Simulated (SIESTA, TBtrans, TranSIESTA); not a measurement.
# 1 layer of graphene between Cu(111) leads, 3.2 Å off each face: electron transport, first of a series, part 3 of 4

Aim: the trend of the conductance over a series that starts from 1 layer of graphene between Cu(111) leads, 3.2 Å off each face. The current runs along the third cell vector; the first and last atoms are layers of the leads.

SIESTA 5.4.2, TranSIESTA 5.4.2 and TBtrans 5.4.2; PBE, numerical atomic orbitals (SZP), PseudoDojo norm-conserving files converted to PSML; Green functions with half-infinite leads (the session's first sound run).

So far, conductance (G₀): step 4 (T(E) at 0 V, 15 atoms, case layers 1) 0.0281. Also open channels of the lead: step 4 0.802.

In doubt: a PseudoDojo file used here is known to give poor structures and forces, which bears on pressures, cells, forces and phonons.

## 5. Self-consistent junction, 0 V, 18 atoms, case layers 2

This step: PBE, numerical atomic orbitals (SZP), PseudoDojo norm-conserving files converted to PSML; open system by non-equilibrium Green functions (TranSIESTA 5.4.2).

System of this step: 2 layers of graphene between Cu(111) leads, 3.2 Å off each face. The cell holds 18 atoms: 14 Cu and 4 C. Its edges and angles: a = 2.574 Å, b = 2.574 Å, c = 37.050 Å, α = 90.0°, β = 90.0°, γ = 60.0°. Regions: left electrode layer, 3 atoms (3 Cu); scattering region, 12 atoms (8 Cu and 4 C); right electrode layer, 3 atoms (3 Cu). The structure's axis is c.

Changed here: layers 2.

File DEV.fdf:

```
SystemLabel DEV
NumberOfAtoms 18
NumberOfSpecies 2
%block ChemicalSpeciesLabel
  1 29 Cu
  2 6 C
%endblock ChemicalSpeciesLabel
LatticeConstant 1.0 Ang
%block LatticeVectors
  2.573869 0.000000 0.000000
  1.286934 2.229036 0.000000
  0.000000 0.000000 37.050215
%endblock LatticeVectors
AtomicCoordinatesFormat Ang
%block AtomicCoordinatesAndAtomicSpecies
  0.000000 0.000000 1.050777 1
  1.286934 0.743012 3.152332 1
  2.573869 1.486024 5.253887 1
  0.000000 0.000000 7.355442 1
  1.286934 0.743012 9.456997 1
  2.573869 1.486024 11.558552 1
  2.573869 1.486024 14.758552 2
  0.000000 0.000000 14.758552 2
  1.286934 0.743012 18.088552 2
  2.573869 1.486024 18.088552 2
  1.286934 0.743012 21.288552 1
  2.573869 1.486024 23.390107 1
  0.000000 0.000000 25.491662 1
  1.286934 0.743012 27.593217 1
  2.573869 1.486024 29.694772 1
  0.000000 0.000000 31.796327 1
  1.286934 0.743012 33.897882 1
  2.573869 1.486024 35.999437 1
%endblock AtomicCoordinatesAndAtomicSpecies
XC.Functional GGA
XC.Authors PBE
PAO.BasisSize SZP
PAO.EnergyShift 0.01 Ry
PAO.SplitNorm 0.15
Mesh.Cutoff 300 Ry
ElectronicTemperature 300 K
Spin non-polarized
MaxSCFIterations 200
SCF.MustConverge true
SCF.DM.Tolerance 0.002
SCF.H.Tolerance 0.03 eV
TS.SCF.DM.Tolerance 0.0001
TS.SCF.H.Tolerance 2.205e-04 Ry
SCF.Mixer.Method Pulay
SCF.Mixer.Weight 0.05
SCF.Mixer.History 10
WriteMullikenPop 1
%block kgrid.MonkhorstPack
  10 0 0 0.0
  0 10 0 0.0
  0 0 2 0.0
%endblock kgrid.MonkhorstPack
%block TS.Elecs
  Left
  Right
%endblock TS.Elecs
%block TS.Elec.Left
  HS ELEC.TSHS
  DM-init bulk
  chemical-potential Left
  semi-inf-direction -A3
  electrode-position 1
  bulk true
  Eta 0.0001 eV
  Out-of-core true
  tbt.Out-of-core false
%endblock TS.Elec.Left
%block TS.Elec.Right
  HS ELEC.TSHS
  DM-init bulk
  chemical-potential Right
  semi-inf-direction +A3
  electrode-position end -1
  bulk true
  Eta 0.0001 eV
  Out-of-core true
  tbt.Out-of-core false
%endblock TS.Elec.Right
%block TS.ChemPots
  Left
  Right
%endblock TS.ChemPots
%block TS.ChemPot.Left
  mu V/2
  contour.eq
    begin
      C-Left
      T-Left
    end
%endblock TS.ChemPot.Left
%block TS.Contour.C-Left
  part circle
  from -130.0 eV + V/2 to -10 kT + V/2
  points 40
  method g-legendre
%endblock TS.Contour.C-Left
%block TS.Contour.T-Left
  part tail
  from prev to inf
  points 10
  method g-fermi
%endblock TS.Contour.T-Left
%block TS.ChemPot.Right
  mu -V/2
  contour.eq
    begin
      C-Right
      T-Right
    end
%endblock TS.ChemPot.Right
%block TS.Contour.C-Right
  part circle
  from -130.0 eV - V/2 to -10 kT - V/2
  points 40
  method g-legendre
%endblock TS.Contour.C-Right
%block TS.Contour.T-Right
  part tail
  from prev to inf
  points 10
  method g-fermi
%endblock TS.Contour.T-Right
TS.Elecs.Neglect.Principal true
TS.Contours.Eq.Pole 2.5 eV
%block TS.Contours.nEq
  neq
%endblock TS.Contours.nEq
%block TS.Contour.nEq.neq
  part line
  from -|V|/2 - 5 kT to |V|/2 + 5 kT
  delta 0.02 eV
  method mid-rule
%endblock TS.Contour.nEq.neq
Diag.ParallelOverK true
SaveElectrostaticPotential true
DM.UseSaveDM true
SolutionMethod transiesta
TS.Voltage 0 eV
TS.SCF.dQ.Converge false
TS.Contours.nEq.Eta 0.005 eV
```

On the command line:

```console
$ OMP_NUM_THREADS=1 mpirun -n 4 siesta DEV.fdf > s1.scf0.out
```

Log:

```text
[...]
initatomlists: Number of atoms, orbitals, and projectors:     18   218   284
siesta: k-grid: Number of k-points = 116
ts: Voltage                                         =    0.0000 Volts
Attempting to read DM, EDM from TSDE file... Failed...
Attempting to read DM from file... Failed...
InitMesh: MESH = 24 x 24 x 400 = 230400
[...]
iscf     Eharris(eV)        E_KS(eV)     FreeEng(eV)     dDmax    Ef(eV) dHmax(eV)
[...]
ts-scf:   13   -81577.137599   -81577.130558   -81577.130558  0.000245 -2.810011  0.004158
[...]
ts-scf:   15   -81577.132192   -81577.131492   -81577.131492  0.000122 -2.810011  0.001297
ts-q:   167.618    56.621     0.379    56.621     0.377 -0.501E-02
ts-scf:   16   -81577.131315   -81577.131394   -81577.131394  0.000025 -2.810011  0.001456
[...]
SCF Convergence by DM+H criterion
max |DM_out - DM_in|         :     0.0000251417
max |H_out - H_in|      (eV) :     0.0014561345
     Q(TS) - Q(dev)          :    -0.0050051545
SCF cycle converged after 16 iterations
Total charge                  [Q]  :    281.99499
Excess charge                [dQ]  : -5.00515E-03
siesta:         Total =  -72861.760688
siesta:         Fermi =      -2.810011
Job completed
```

Run time: 77 s. Hardware: 4 MPI ranks of Arm Neoverse V2, shared host; peak memory 0.79 GiB.

The potential energy less E_F, planar mean oscillates, so the rows of the table below give means over windows of 2.13 Å about each position, cut where the curve ends. Its first 14 maxima inside the range that stand out by 2 % of the span (Å: eV): 2.1: 0.258, 4.2: 0.216, 6.3: 0.229, 8.4: 0.262, 10.5: -0.0106, 13.3: 4.14, 16.4: 5.27, 19.5: 4.15, 22.4: -0.105, 24.5: 0.269, 26.6: 0.225, 28.7: 0.139, 30.8: 0.250, 32.9: 0.240. Its first 14 minima: 1.0: -25.0, 3.2: -24.3, 5.3: -25.1, 7.3: -25.0, 9.5: -24.4, 11.6: -25.3, 14.7: -25.9, 18.1: -25.9, 21.3: -25.4, 23.3: -25.0, 25.5: -25.1, 27.6: -25.2, 29.6: -24.8, 31.8: -25.1.

Electrostatic, planar mean. Potential energy less E_F, planar mean against z; means over each step:

| z (Å) | potential energy less E_F, planar mean (eV) |
| --- | --- |
| 1.06 | -9.47 |
| 3.19 | -9.50 |
| 5.32 | -9.52 |
| 7.46 | -9.46 |
| 9.58 | -9.60 |
| 11.71 | -9.29 |
| 13.84 | -4.91 |
| 15.97 | -0.209 |
| 18.11 | -9.42 |
| 20.23 | -3.02 |
| 22.36 | -9.99 |
| 24.50 | -9.83 |
| 26.62 | -9.80 |
| 28.75 | -9.82 |
| 30.89 | -9.76 |
| 33.02 | -9.84 |
| 35.14 | -9.73 |

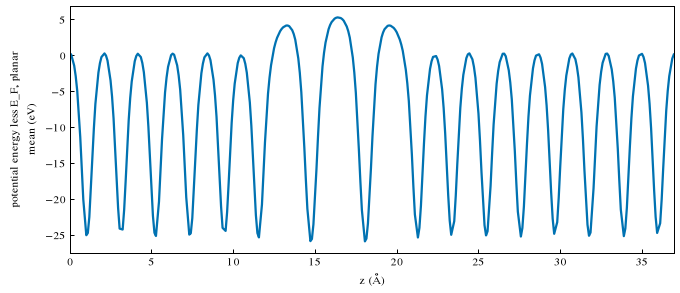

Potential energy less E_F, planar mean, plotted against z.

The open region is not held to a fixed charge; it ends 0.0050 electron under neutrality, which is small.

## 6. T(E) at 0 V, 18 atoms, case layers 2

This step: PBE, numerical atomic orbitals (SZP), PseudoDojo norm-conserving files converted to PSML; open system by non-equilibrium Green functions (TBtrans 5.4.2).

File TBT.fdf:

```
TS.Voltage 0 eV
%block TBT.k
  20 0 0 0.0
  0 20 0 0.0
  0 0 1 0.0
%endblock TBT.k
%block TBT.Contour.line
  from -1.02 eV to 1.02 eV
  delta 0.04 eV
  method mid-rule
%endblock TBT.Contour.line
TBT.T.Bulk true
TBT.DOS.Gf true
TBT.T.Eig 0
TBT.Elecs.Eta 0.0001 eV
%include DEV.fdf
```

On the command line:

```console
$ OMP_NUM_THREADS=1 mpirun -n 4 tbtrans TBT.fdf > s1.tbt0.out
```

Log:

```text
[set-up: chosen lines alone; mixer, timer, moment and ruler lines and repeats of a warning are left out throughout]
                           *  WELCOME TO TBtrans  *
reinit: Reading from file TBT.fdf
reinit: System Label: DEV
tbt: Number of transport k-points = 202
tbt: Electronic temperature (reference)             =  300.0000 K
tbt: No applied bias
tbt:           >> Electrodes <<
tbt: >> Left
tbt:   Chemical shift                               =    0.000000 eV
tbt:   Electronic temperature                       =  300.000000 K
[...]
tbt:   Electronic temperature                       =  300.000000 K
tbt:   Electrode self-energy imaginary Eta          =  0.1000E-03 eV
ts:              >> TBtrans contour <<
 Left principal cell is perfect!
 Right principal cell is perfect!
Region (12): [A]-device
  [ 4 -- 15 ]
  [ 1 -- 3 ]
  [ 4 -- 6 ]
  [ 16 -- 18 ]
  [ 13 -- 15 ]
Region (6): [TRI] device region
tbt: [memory] sum of electrode and sparse: 3.425 MB
tbt: Estimated file size of DEV.TBT.nc: 8.696 MB
[...]
Currents (ensure entire Fermi function window):
Left -> Right, V [V] / I [A]:  0.00000     V /  0.00000     A
Left -> Right, V [V] / P [W]:  0.00000     V /  0.00000     W
```

Elapsed: 23 s, on 4 MPI ranks; peak memory 0.18 GiB.

One spin. Transmission against energy, zero at the Fermi level:

| energy (eV) | transmission |
| --- | --- |
| -1.000 | 6.7e-4 |
| -0.840 | 6.7e-4 |
| -0.680 | 6.7e-4 |
| -0.520 | 6.7e-4 |
| -0.400 | 6.8e-4 |
| -0.240 | 7.2e-4 |
| -0.080 | 7.8e-4 |
| 0.000 | 8.2e-4 |
| 0.080 | 9.0e-4 |
| 0.240 | 0.00130 |
| 0.400 | 0.00316 |
| 0.520 | 0.0252 |
| 0.680 | 0.0809 |
| 0.840 | 0.0733 |
| 0.880 | 0.0853 |
| 0.960 | 0.0981 |
| 1.000 | 0.0719 |

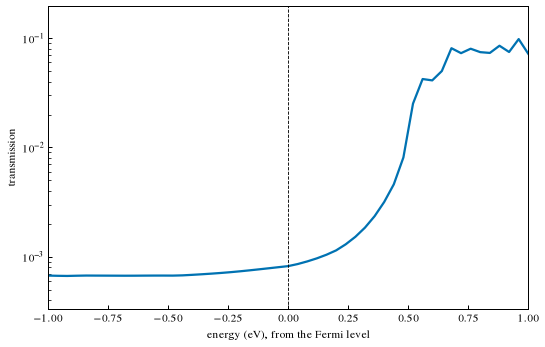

Transmission against energy.

The conductance is 8.3e-4 G0, 0.030 times that of the case layers 1. The thermopower is negative, since T(E) rises through the Fermi level. Per area that is a resistance of 0.893 Ω µm².

## 7. The junction at zero bias, 19 atoms, case layers 3

This step: PBE, numerical atomic orbitals (SZP), PseudoDojo norm-conserving files converted to PSML; open system by non-equilibrium Green functions (TranSIESTA 5.4.2).

System of this step: 3 layers of graphene between Cu(111) leads, 3.2 Å off each face. The cell holds 19 atoms: 13 Cu and 6 C. Cell: a = 2.574 Å, b = 2.574 Å, c = 38.279 Å, α = 90.0°, β = 90.0°, γ = 60.0°. Regions: left electrode layer, 3 atoms (3 Cu); scattering region, 13 atoms (7 Cu and 6 C); right electrode layer, 3 atoms (3 Cu). The structure's axis is c.

Changed here: layers 3.

DEV.fdf: that of step 5 with these lines changed.

```diff
@@ -1,3 +1,3 @@
 SystemLabel DEV
-NumberOfAtoms 18
+NumberOfAtoms 19
 NumberOfSpecies 2
@@ -11,3 +11,3 @@
   1.286934 2.229036 0.000000
-  0.000000 0.000000 37.050215
+  0.000000 0.000000 38.278660
 %endblock LatticeVectors
@@ -25,10 +25,11 @@
   2.573869 1.486024 18.088552 2
-  1.286934 0.743012 21.288552 1
-  2.573869 1.486024 23.390107 1
-  0.000000 0.000000 25.491662 1
-  1.286934 0.743012 27.593217 1
-  2.573869 1.486024 29.694772 1
-  0.000000 0.000000 31.796327 1
-  1.286934 0.743012 33.897882 1
-  2.573869 1.486024 35.999437 1
+  2.573869 1.486024 21.418552 2
+  0.000000 0.000000 21.418552 2
+  2.573869 1.486024 24.618552 1
+  0.000000 0.000000 26.720107 1
+  1.286934 0.743012 28.821662 1
+  2.573869 1.486024 30.923217 1
+  0.000000 0.000000 33.024772 1
+  1.286934 0.743012 35.126327 1
+  2.573869 1.486024 37.227882 1
 %endblock AtomicCoordinatesAndAtomicSpecies
```

On the command line:

```console
$ OMP_NUM_THREADS=1 mpirun -n 4 siesta DEV.fdf > s2.scf0.out
```

Log:

```text
[...]
initatomlists: Number of atoms, orbitals, and projectors:     19   223   282
siesta: k-grid: Number of k-points = 116
ts: Voltage                                         =    0.0000 Volts
Attempting to read DM, EDM from TSDE file... Failed...
Attempting to read DM from file... Failed...
InitMesh: MESH = 24 x 24 x 400 = 230400
[...]
iscf     Eharris(eV)        E_KS(eV)     FreeEng(eV)     dDmax    Ef(eV) dHmax(eV)
[...]
ts-scf:   13   -76744.462714   -76744.464778   -76744.464778  0.000327 -2.800270  0.013698
[...]
ts-scf:   15   -76744.477404   -76744.472264   -76744.472264  0.000139 -2.800270  0.004294
ts-q:   156.621    56.621     0.379    56.621     0.376 -0.420E-02
ts-scf:   16   -76744.471093   -76744.471678   -76744.471678  0.000016 -2.800270  0.002190
[...]
SCF Convergence by DM+H criterion
max |DM_out - DM_in|         :     0.0000162212
max |H_out - H_in|      (eV) :     0.0021900425
     Q(TS) - Q(dev)          :    -0.0042041778
SCF cycle converged after 16 iterations
Total charge                  [Q]  :    270.99580
Excess charge                [dQ]  : -4.20418E-03
siesta:         Total =  -68029.100971
siesta:         Fermi =      -2.800270
Job completed
```

It took 2 min on 4 MPI ranks; peak memory 0.8 GiB.

The potential energy less E_F, planar mean oscillates, so the rows of the table below give means over windows of 2.15 Å about each position, cut where the curve ends. Its first 14 maxima inside the range that stand out by 2 % of the span (Å: eV): 2.0: 0.0880, 4.2: 0.235, 6.2: 0.0715, 8.4: 0.267, 10.4: -0.101, 13.3: 4.12, 16.5: 5.37, 19.7: 5.37, 22.9: 4.12, 25.6: 0.00914, 27.8: 0.265, 29.9: 0.260, 32.0: 0.243, 34.1: 0.264. Its first 14 minima: 1.1: -25.2, 3.2: -25.2, 5.3: -25.2, 7.4: -25.1, 9.5: -25.2, 11.6: -25.3, 14.8: -25.4, 18.1: -25.8, 21.4: -26.0, 24.7: -24.8, 26.7: -25.2, 28.9: -24.4, 30.9: -25.2, 33.1: -24.3.

Electrostatic, planar mean. The potential energy less E_F, planar mean by z; means over each step:

| z (Å) | potential energy less E_F, planar mean (eV) |
| --- | --- |
| 1.07 | -9.39 |
| 3.22 | -9.41 |
| 5.37 | -9.46 |
| 7.52 | -9.40 |
| 9.67 | -9.52 |
| 11.82 | -8.99 |
| 13.97 | -6.38 |
| 16.12 | 1.34 |
| 18.27 | -8.90 |
| 20.42 | -3.27 |
| 22.57 | -1.96 |
| 24.72 | -9.50 |
| 26.87 | -9.47 |
| 29.02 | -9.39 |
| 31.17 | -9.48 |
| 33.32 | -9.44 |
| 35.47 | -9.44 |
| 37.62 | -12.2 |

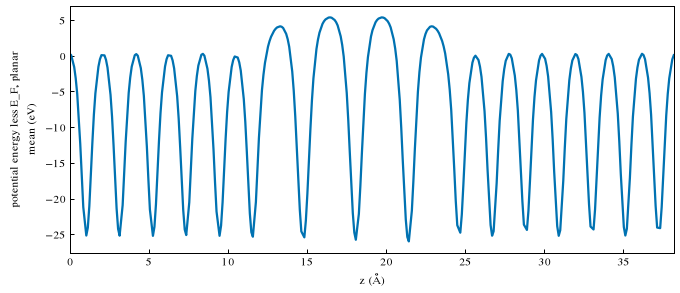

Potential energy less E_F, planar mean against z.

The open region is not held to a fixed charge; it ends 0.0042 electron under neutrality, which is small.

## 8. Transmission at zero bias, 19 atoms, case layers 3

This step: PBE, numerical atomic orbitals (SZP), PseudoDojo norm-conserving files converted to PSML; open system by non-equilibrium Green functions (TBtrans 5.4.2).

TBT.fdf is that of step 6.

On the command line:

```console
$ OMP_NUM_THREADS=1 mpirun -n 4 tbtrans TBT.fdf > s2.tbt0.out
```

Log:

```text
[set-up: chosen lines alone; mixer, timer, moment and ruler lines and repeats of a warning are left out throughout]
                           *  WELCOME TO TBtrans  *
reinit: Reading from file TBT.fdf
reinit: System Label: DEV
tbt: Number of transport k-points = 202
tbt: Electronic temperature (reference)             =  300.0000 K
tbt: No applied bias
tbt:           >> Electrodes <<
tbt: >> Left
tbt:   Chemical shift                               =    0.000000 eV
tbt:   Electronic temperature                       =  300.000000 K
[...]
tbt:   Electronic temperature                       =  300.000000 K
tbt:   Electrode self-energy imaginary Eta          =  0.1000E-03 eV
ts:              >> TBtrans contour <<
 Left principal cell is perfect!
 Right principal cell is perfect!
Region (13): [A]-device
  [ 4 -- 16 ]
  [ 1 -- 3 ]
  [ 4 -- 6 ]
  [ 17 -- 19 ]
  [ 14 -- 16 ]
Region (5): [TRI] device region
tbt: [memory] sum of electrode and sparse: 3.542 MB
tbt: Estimated file size of DEV.TBT.nc: 8.892 MB
[...]
Currents (ensure entire Fermi function window):
Left -> Right, V [V] / I [A]:  0.00000     V /  0.00000     A
Left -> Right, V [V] / P [W]:  0.00000     V /  0.00000     W
```

It took 22 s on 4 MPI ranks; peak memory 0.24 GiB.

One spin. Transmission against energy, zero at the Fermi level:

| energy (eV) | transmission |
| --- | --- |
| -1.000 | 2.1e-5 |
| -0.880 | 2.0e-5 |
| -0.760 | 2.0e-5 |
| -0.640 | 1.9e-5 |
| -0.520 | 1.9e-5 |
| -0.400 | 1.9e-5 |
| -0.280 | 2.0e-5 |
| -0.160 | 2.1e-5 |
| -0.040 | 2.2e-5 |
| 0.000 | 2.3e-5 |
| 0.040 | 2.4e-5 |
| 0.160 | 3.2e-5 |
| 0.280 | 5.5e-5 |
| 0.400 | 1.4e-4 |
| 0.520 | 8.9e-4 |
| 0.640 | 0.0164 |
| 0.680 | 0.0323 |
| 0.760 | 0.0139 |
| 0.880 | 0.00313 |
| 1.000 | 0.0189 |

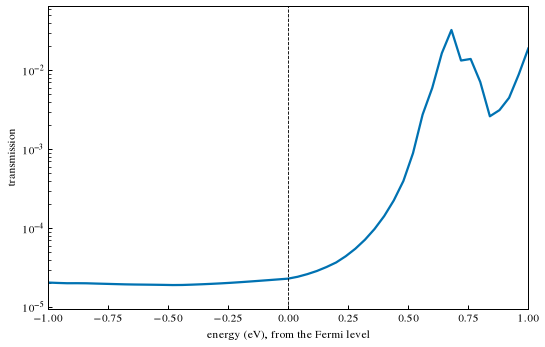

Transmission against energy.

The conductance is 2.3e-5 G0, 8.4e-4 times that of the case layers 1. The thermopower is negative, since T(E) rises through the Fermi level. By hand: Mott's formula S = −(π²k²T/3e) d ln T/dE has the factor 7.33 µV/K × eV at 300 K; T(−0.05 eV) = 2.24e-5 and T(+0.05 eV) = 2.48e-5 give a slope of 1.01 per eV and S ≈ -7.42 µV/K, against -8.52 from the full integral. Per area that is a resistance of 31.6 Ω µm².

## 9. Self-consistent junction, 0 V, 22 atoms, case layers 4

This step: PBE, numerical atomic orbitals (SZP), PseudoDojo norm-conserving files converted to PSML; open system by non-equilibrium Green functions (TranSIESTA 5.4.2).

System of this step: 4 layers of graphene between Cu(111) leads, 3.2 Å off each face. The cell holds 22 atoms: 14 Cu and 8 C. Its edges and angles: a = 2.574 Å, b = 2.574 Å, c = 43.710 Å, α = 90.0°, β = 90.0°, γ = 60.0°. Regions: left electrode layer, 3 atoms (3 Cu); scattering region, 16 atoms (8 Cu and 8 C); right electrode layer, 3 atoms (3 Cu). The structure's axis is c.

Changed here: layers 4.

DEV.fdf: that of step 7 with these lines changed.

```diff
@@ -1,3 +1,3 @@
 SystemLabel DEV
-NumberOfAtoms 19
+NumberOfAtoms 22
 NumberOfSpecies 2
@@ -11,3 +11,3 @@
   1.286934 2.229036 0.000000
-  0.000000 0.000000 38.278660
+  0.000000 0.000000 43.710215
 %endblock LatticeVectors
@@ -27,9 +27,12 @@
   0.000000 0.000000 21.418552 2
-  2.573869 1.486024 24.618552 1
-  0.000000 0.000000 26.720107 1
-  1.286934 0.743012 28.821662 1
-  2.573869 1.486024 30.923217 1
-  0.000000 0.000000 33.024772 1
-  1.286934 0.743012 35.126327 1
-  2.573869 1.486024 37.227882 1
+  1.286934 0.743012 24.748552 2
+  2.573869 1.486024 24.748552 2
+  1.286934 0.743012 27.948552 1
+  2.573869 1.486024 30.050107 1
+  0.000000 0.000000 32.151662 1
+  1.286934 0.743012 34.253217 1
+  2.573869 1.486024 36.354772 1
+  0.000000 0.000000 38.456327 1
+  1.286934 0.743012 40.557882 1
+  2.573869 1.486024 42.659437 1
 %endblock AtomicCoordinatesAndAtomicSpecies
```

On the command line:

```console
$ OMP_NUM_THREADS=1 mpirun -n 4 siesta DEV.fdf > s3.scf0.out
```

Log:

```text
[...]
initatomlists: Number of atoms, orbitals, and projectors:     22   254   316
siesta: k-grid: Number of k-points = 116
ts: Voltage                                         =    0.0000 Volts
Attempting to read DM, EDM from TSDE file... Failed...
Attempting to read DM from file... Failed...
InitMesh: MESH = 24 x 24 x 480 = 276480
[...]
iscf     Eharris(eV)        E_KS(eV)     FreeEng(eV)     dDmax    Ef(eV) dHmax(eV)
[...]
ts-scf:   14   -82227.863752   -82227.849246   -82227.849246  0.000249 -2.810452  0.018046
[...]
ts-scf:   16   -82227.851336   -82227.850462   -82227.850462  0.000335 -2.810452  0.001851
ts-q:   183.617    56.621     0.379    56.621     0.377 -0.597E-02
ts-scf:   17   -82227.849776   -82227.850123   -82227.850123  0.000012 -2.810452  0.001016
[...]
SCF Convergence by DM+H criterion
max |DM_out - DM_in|         :     0.0000115115
max |H_out - H_in|      (eV) :     0.0010155950
     Q(TS) - Q(dev)          :    -0.0059674636
SCF cycle converged after 17 iterations
Total charge                  [Q]  :    297.99403
Excess charge                [dQ]  : -5.96746E-03
siesta:         Total =  -73512.479417
siesta:         Fermi =      -2.810452
Job completed
```

The job ended after 2.7 min (4 MPI ranks; peak memory 0.84 GiB).

The potential energy less E_F, planar mean oscillates, so the rows of the table below give means over windows of 2.19 Å about each position, cut where the curve ends. Its first 14 maxima inside the range that stand out by 2 % of the span (Å: eV): 2.2: 0.125, 4.2: 0.237, 6.3: 0.218, 8.5: 0.187, 10.5: -0.00217, 13.3: 4.12, 16.5: 5.36, 19.7: 5.49, 23.0: 5.37, 26.2: 4.12, 29.0: -0.0350, 31.1: 0.219, 33.2: 0.235, 35.3: 0.225. Its first 14 minima: 1.0: -24.9, 3.2: -25.0, 5.3: -25.1, 7.3: -24.5, 9.5: -25.2, 11.6: -25.4, 14.8: -26.0, 18.1: -25.7, 21.4: -25.7, 24.8: -26.0, 27.9: -24.6, 30.1: -25.3, 32.2: -24.3, 34.2: -25.2.

Electrostatic, planar mean. The potential energy less E_F, planar mean by z; means over each step:

| z (Å) | potential energy less E_F, planar mean (eV) |
| --- | --- |
| 1.09 | -9.22 |
| 3.29 | -9.25 |
| 5.48 | -9.31 |
| 7.67 | -9.29 |
| 9.86 | -9.52 |
| 12.05 | -8.13 |
| 14.24 | -8.17 |
| 16.43 | 2.56 |
| 18.62 | -7.62 |
| 20.81 | -7.10 |
| 23.00 | 2.42 |
| 25.19 | -8.50 |
| 27.38 | -7.70 |
| 29.57 | -9.61 |
| 31.76 | -9.34 |
| 33.95 | -9.35 |
| 36.14 | -9.30 |
| 38.33 | -9.25 |
| 40.52 | -9.21 |
| 42.71 | -10.0 |

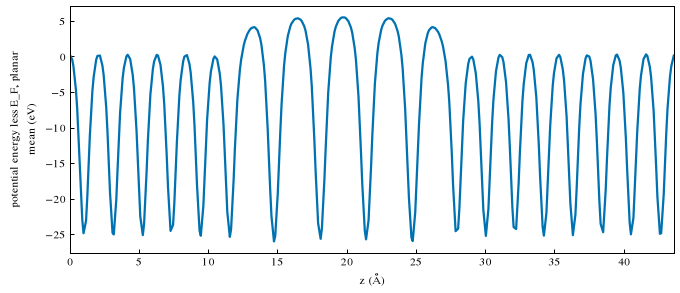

Potential energy less E_F, planar mean, plotted against z.

The open region is not held to a fixed charge; it ends 0.0060 electron under neutrality, which is small.

(Continued in part 4 of 4.)

[Logs are printed without paths, hosts, clocks, repeated set-up lines and the standing remarks that a program may print on its own settings, such as how far it seeks lower states.]

[Hosts, paths, dates, database ids (printed as entryN), source tags and the programs' standing remarks are cut or masked in the printed files.]

[The hand estimate by Mott's formula is printed only where it lies within 25 % of the full integral.]
